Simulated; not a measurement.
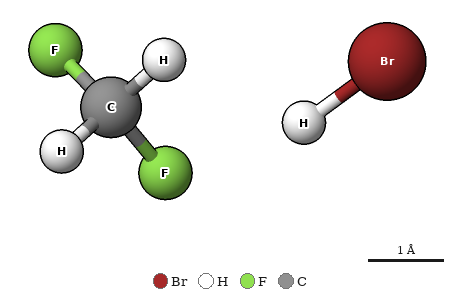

This is the input geometry for a relaxation of CH3BrF2. The picture is a ball-and-stick view, seen at a tilt.

Level of theory: RKS PBE0-D4/def2-TZVP.

The input:
```yaml
crystal:
  periodic: [false, false, false]
  atoms:
    - {symbol: Br, position_ang: [-0.246428, 0.748968, -2.771575]}
    - {symbol: H, position_ang: [-0.261092, -0.299765, -1.780245]}
    - {symbol: F, position_ang: [0.009979, -1.080958, 0.029600]}
    - {symbol: C, position_ang: [0.153978, -0.044250, 0.928100]}
    - {symbol: F, position_ang: [-1.007016, 0.115562, 1.604025]}
    - {symbol: H, position_ang: [0.966416, -0.320188, 1.638098]}
    - {symbol: H, position_ang: [0.384164, 0.880531, 0.351898]}
basis:
  gaussian: {orbitals: def2-TZVP}
hamiltonian: {xc: pbe0, dispersion: d4}
relax: {f_tol: 0.005, max_steps: 200}
```

Command:
```bash
dft run in.yaml --threads 4 --pin off --events-out ev --progress --plain --max-ram 9574MiB
```

### What does the optimiser find from here?

The atom that moves furthest after the best rigid fit is H2 (0.19 Å). Largest moves by element: H 0.19 Å, F 0.07 Å, Br 0.07 Å, C 0.05 Å. Near-neighbour distances that change, for instance: C4–H6 1.114 → 1.092 Å, Br1–H2 1.443 → 1.424 Å, F3–C4 1.379 → 1.361 Å, C4–F5 1.353 → 1.347 Å. Over 8 geometry steps the energy falls by 3.45 kJ/mol. Largest force component: 0.56 eV/Å at the start, 0.0043 eV/Å at the end. The run took 23 s on 4 threads of AMD EPYC 7R43 64-Core (shared host).

Final geometry:

```xyz
7

Br   -0.2481    0.7827   -2.8330
H    -0.3284   -0.3319   -1.9505
F     0.0459   -1.0737    0.0911
C     0.1762   -0.0443    0.9721
F    -0.9981    0.1141    1.6129
H     0.9482   -0.3117    1.6973
H     0.4043    0.8647    0.4100
```

After the run, drawn alike:

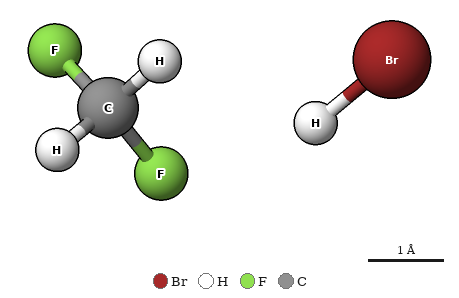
